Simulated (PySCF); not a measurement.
**Frequency calculation, with input and output: BH3O**

BH3O, computed with RKS PBE0-D4/def2-TZVP, density fitting (PySCF 2.14.0).

The geometry comes from this level: PBE0-D4/def2-TZVP.

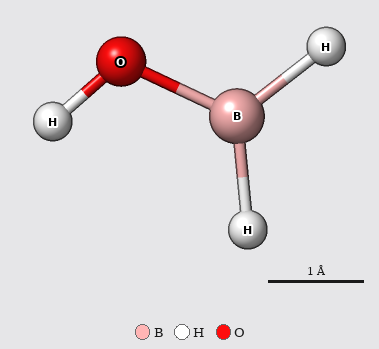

**Figure 1.** The structure (ball-and-stick view, seen on its broad side). Bond lengths as drawn: B–H 1.20 Å, B–O 1.35 Å and H–O 0.96 Å.

**Input file**
```python
import json, numpy as np
from pyscf import gto, scf, dft, mp, cc
EV, BOHR = 27.211386245988, 0.529177210903
mol = gto.M(atom="""
B -0.881916 -0.504780 -0.447687
H -0.334075 -1.454587 -0.939756
H -0.997395 0.539359 -1.019510
O -1.399650 -0.578081 0.794497
H -1.280523 -1.436367 1.209167
""", basis="def2-tzvp", charge=0, spin=0, max_memory=8670, verbose=0)
def mean_field(mol, dm=None):
    mf = dft.RKS(mol, xc="pbe0").density_fit()
    mf.conv_tol = 1e-9; mf.grids.level = 4
    mf.kernel(dm0=dm)
    if not mf.converged: mf = mf.newton().run(mf.mo_coeff, mf.mo_occ)
    assert mf.converged
    return mf
def d4(mol):
    from pyscf.dispersion.dftd4 import DFTD4Dispersion
    real = gto.M(atom=[(mol.atom_pure_symbol(i), mol.atom_coord(i)) for i in range(5)], unit='B', charge=mol.charge, spin=None, basis='def2-svp', verbose=0)
    r = DFTD4Dispersion(real, xc="pbe0", atm=True).get_dispersion(grad=True); return r["energy"], r["gradient"]
def energy_and_gradient(mol, dm=None):
    mf = mean_field(mol, dm); e, g = d4(mol)
    return mf, (mf.e_tot + e) * EV, (mf.nuc_grad_method().kernel()[:5] + g) * EV / BOHR
out = {}
from pyscf.hessian import thermo
mf = mean_field(mol); n = mol.natm; h = mf.Hessian().kernel(); x0 = mol.atom_coords()
for i in range(n):
    for a in range(3):
        g = []
        for s in (1, -1):
            x = x0.copy(); x[i, a] += s * 0.005; g.append(d4(mol.set_geom_(x, unit='B', inplace=False))[1])
        h[i, :, a, :] += (g[0] - g[1]) / 0.01
for i in range(n): h[i, i] -= h[i].sum(0)  # translational sum rule: the analytic Hessian lacks the grid's response
w = thermo.harmonic_analysis(mol, h, imaginary_freq=False)['freq_wavenumber']; r = w[w > 0] * 1.239842e-4; T = [298.15, 498.15, 698.15, 898.15]
print("Vibrations: " + " ".join(f"{a:.2f}" for a in w) + f" cm⁻¹, zero-point energy {r.sum() / 2:.6f} eV")
A = [r.sum() / 2 + 8.617333e-5 * t * np.log(1 - np.exp(-r / 8.617333e-5 / t)).sum() for t in T]
out.update(energy=(mf.e_tot + d4(mol)[0]) * EV, converged=True, hessian=(h.transpose(0, 2, 1, 3).reshape(3 * n, -1) * EV / BOHR**2).round(5).tolist(), temperatures=T, free_energy=A)
out['s2'] = mf.spin_square()[0]; out['nelec'] = mol.nelec
print(f"Total energy {out['energy']:.6f} eV, <S^2> {out['s2']:.4f}")
json.dump(out, open("out.json", "w"), default=float)
```

Launch command:
```bash
OMP_NUM_THREADS=4 python run.py
```

**What the program printed**
```
Vibrations: 782.94 884.19 1052.96 1173.06 1183.00 1385.70 2553.37 2656.45 3875.13 cm⁻¹, zero-point energy 0.963779 eV
Total energy -2770.864217 eV, <S^2> 0.0000
```

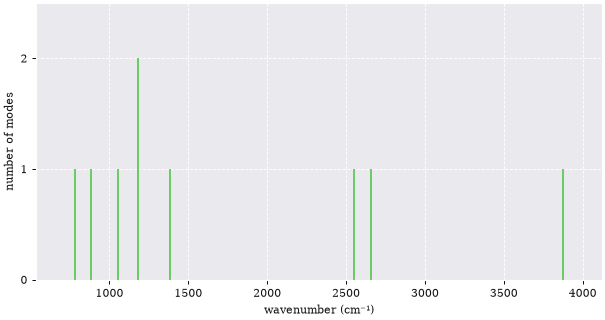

**Figure 2.** Harmonic vibrational wavenumbers from the force constants; neighbouring modes closer than 14 cm⁻¹ are counted in one stick. 9 modes from 783 to 3875 cm⁻¹, none imaginary.

**Results in brief**

- outcome: converged
- total energy: −2770.8642 eV
- hardware: 4 threads of Arm Neoverse V1, 23 GiB of memory available, shared host
- wall time: 21 s (CPU time 71 s)
- peak memory: 1.1 GiB
